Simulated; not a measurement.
# ZrC (model cell, started as wurtzite): heat capacity C_V against temperature, fitted and tested on a withheld row

System: ZrC (model cell, started as wurtzite), 2 Zr and 2 C in the cell, space group P6_3mc. Cell as run: a = 3.858, b = 3.858, c = 4.672 Å, angles 90.0, 90.0, 120.0°, 4 atoms. From the study “Lattice dynamics of ZrC (model cell, started as wurtzite)”.

Method: DFT PBEsol, scalar-relativistic, plane waves, PAW. Settings shared by all rows: cutoff 420 eV, 12×12×8 k-mesh, 2×2×2 q-mesh, Methfessel-Paxton occupations, smearing width 0.15 eV. The program's warnings: phonon interpolation lacks quadrupole term. The q mesh stands for a supercell only 7.7 Å across, so branches between the solved wavevectors are rough. The starting cell was built on a prototype and not taken from a measurement, so the phase need not exist. These are harmonic frequencies at zero temperature: anharmonic shifts, linewidths and thermal expansion are left out.

Harmonic thermodynamic functions per atom, from the density of states. Interpolated from a 2×2×2 q mesh, rough between the solved points.

The table, with one value held back:

| temperature (K) | heat capacity C_V (J/mol-atom/K) |
| --- | --- |
| 0 | 0.00 |
| 50 | 2.06 |
| 100 | 6.93 |
| 200 | 14.52 |
| 300 | 18.84 |
| 400 | 21.10 |
| 500 | 22.34 |
| 600 | 23.07 |
| 700 | 23.54 |
| 800 | 23.86 |
| 900 | ? |
| 1000 | 24.24 |

Choose a law, fit it, and give the withheld heat capacity C_V (temperature = 900 K).

**Law.** At high temperature the harmonic heat capacity approaches 3R as C_V = 3R (1 − Θ²/20T²), a straight line in 1/T², with Θ the second-moment Debye temperature. Only rows above 0.85 × 3R are used. In symbols, C_V = c0 + c1 (10⁴/T²), with heat capacity C_V in J/mol-atom/K.

**Fit.** Least squares on 5 rows: the means are 0.0227622 for 10⁴/T² and 23.41 for the value; the sums about the means are Sxx = 5.4166e-4 and Sxy = -0.0342602. So c1 = Sxy/Sxx = -63.2509 and c0 = 23.41 − c1 × 0.0227622 = 24.8497.

```
temperature (K)    10⁴/T²  computed     fit  computed − fit
            500      0.04     22.34  22.320           0.020
            600  0.027778     23.07  23.093          -0.023
            700  0.020408     23.54  23.559          -0.019
            800  0.015625     23.86  23.861          -0.001
           1000      0.01     24.24  24.217           0.023
```

The intercept, 24.85, stands against 3R = 24.94 J/(mol K). From the slope, Θ = √(−20 × 10⁴ c1 / c0) = 713 K. The 1/T⁴ term that the line leaves out flattens the slope, so this Θ is somewhat low.

**Prediction.** At temperature = 900 K, 10⁴/T² = 0.012346, so the law predicts 24.069 J/mol-atom/K. The computed value is 24.08 J/mol-atom/K, 0.011 above the prediction (under 0.1 % of it). The row lies between fitted rows, so this is an interpolation. The miss is smaller than the rms residual of the fit, 0.019.

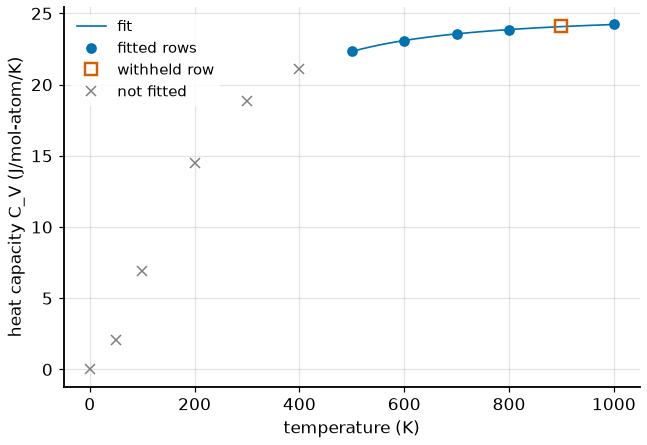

The rows, the fitted law and the withheld row.

Cost of the run (DFPT phonons, PBEsol, ZrC, 4 atoms, k-mesh 12×12×8, cutoff 420 eV, q-mesh 2×2×2): 6.8 min of wall time on 4 threads of Intel Xeon 6975P-C (Granite Rapids), shared host.

[Logs are printed without paths, hosts, clocks, repeated set-up lines and the standing remarks that a program may print on its own settings, such as how far it seeks lower states.]

[Hosts, paths, dates, database ids (printed as entryN), source tags and the programs' standing remarks are cut or masked in the printed files.]
